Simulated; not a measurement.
# CFGaO₂ (SMILES [F][Ga-]12[O][C+]1[O]2) (triplet): what the fields show

```yaml
atoms:
  - { symbol: C, position_ang: [1.0914, 0.8864, 0.2727] }
  - { symbol: F, position_ang: [-1.7461, 2.1834, -1.0624] }
  - { symbol: Ga, position_ang: [-0.0065, 2.3884, -1.1361] }
  - { symbol: O, position_ang: [0.7303, 1.9847, 0.7608] }
  - { symbol: O, position_ang: [0.8345, 0.5072, -0.8956] }
```

Geometry: r2SCAN-D4/def2-SVP.

The calculation used isolated molecule in a Gaussian basis; Kohn-Sham density functional theory, functional PBE0.

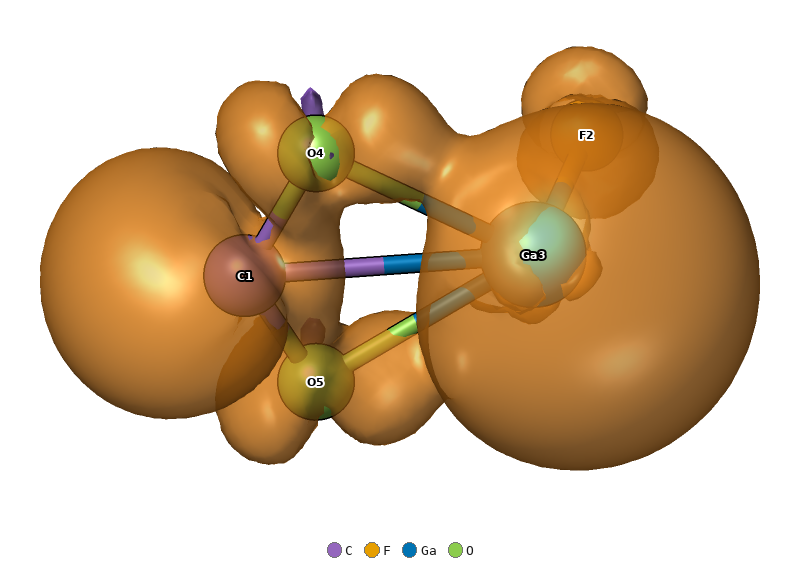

Figure 1. Isosurfaces of the spin density (α minus β) at +0.02 (orange) and −0.02 e/Å³ (purple), seen at a tilt.

Which atoms carry the spin?

Answer. The unpaired spin (2 electrons) lies mostly on Ga3 (about 0.9), C1 (about 0.7), O4 (about 0.2), O5 (about 0.2) and F2 (about 0.1), in electrons by Hirshfeld's partition.

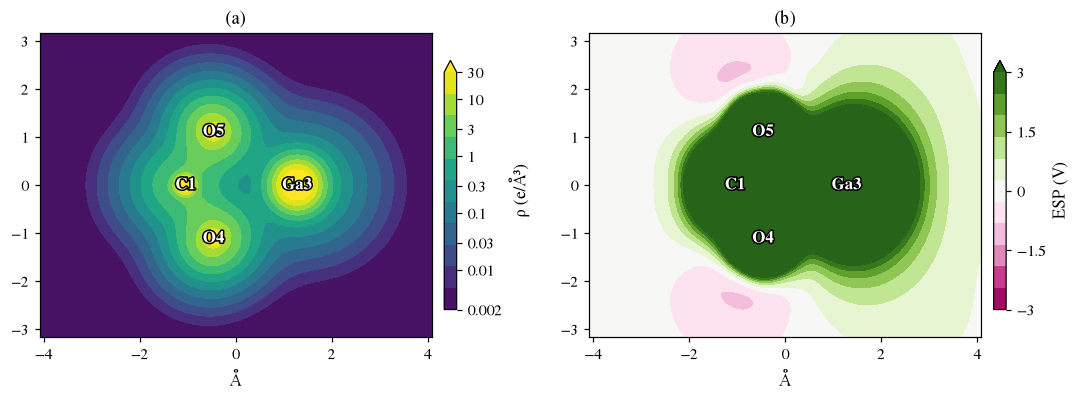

Figure 2. (a) electron density; (b) molecular electrostatic potential on the plane of atoms O4, C1 and O5.

Describe what can be read from this map.

Answer.
- The plane passes through C, Ga and O nuclei.
- C–O (1.25 Å): ρ is about 3 e/Å³ halfway.
- Ga–O (2.07 Å): ρ is about 0.48 e/Å³ halfway.
- C–Ga (2.33 Å): the density is about 0.35 e/Å³ at the midpoint.
- Outside the dense part of the molecule the potential is most negative (−0.9 V) near O4 and O5.

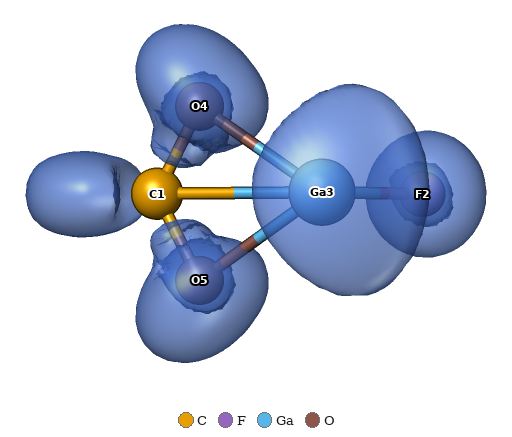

Figure 3. Isosurface of the electron localisation function at 0.75 (blue), seen across its widest extent. Core shells and regions of very low density are left out.

Describe the localisation domains.

Answer. The surface consists of two regions on O in which the atom's valence shell and bonds are merged, one lobe on C, pointing away from the bonds (non-bonding electrons), one lobe on Ga, pointing away from the bonds (non-bonding electrons) and one region wrapped around F (its valence shell).


C–O (1.25 Å): the ELF peaks at about 0.85 between the atoms (a polar covalent bond). Ga–F (1.75 Å): the ELF peaks at about 0.80 in the valence shell of F, 0.6 Å from its nucleus, and is about 0.15 at the midpoint.

Cost: the run behind this (5 atoms in its input) took 44 s on one thread of Intel Xeon at 2.5 GHz (Skylake/Cascade Lake). The command was `dft run input.yaml --threads 1 --pin off --max-ram 2610MiB --events-out events.jsonl --progress --plain --runs-dir runs`. The host was shared, so the time is rough. The program was a development build.
